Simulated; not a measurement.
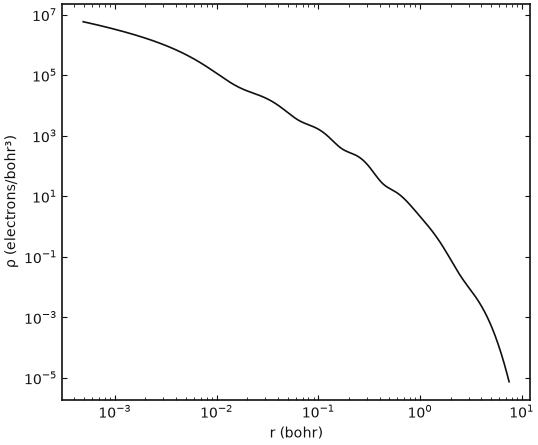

System: the lawrencium ion Lr⁺, configuration [Rn] 5f14 7s2. All numbers are computed, not measured: scalar-relativistic Kohn-Sham, r2SCAN, spin-unpolarised, spherical densities, finite nucleus (the in-house radial solver).

The plot shows the electron density ρ(r) on a logarithmic scale.

Describe it and give its main numbers.

The density falls from 5.8×10⁶ electrons/bohr³ at the inner end (r = 0.00049 bohr) to 0.001 at r = 4.59 bohr, a common measure of the size of an atom or ion. The highest occupied orbital, 7s (⟨r⟩ = 3.21 bohr, −11.5 eV), is also the most diffuse and sets the fall-off far out: over the last part drawn ln ρ falls by 1.7 per bohr, against 2√(−2ε) = 1.8 for the pure exponential. The steps in the slope mark the shells; the radial density has its minima at 0.014, 0.063, 0.18 and 0.49 bohr.

The run behind this took 0.19 s of wall time on one thread (processor not recorded).
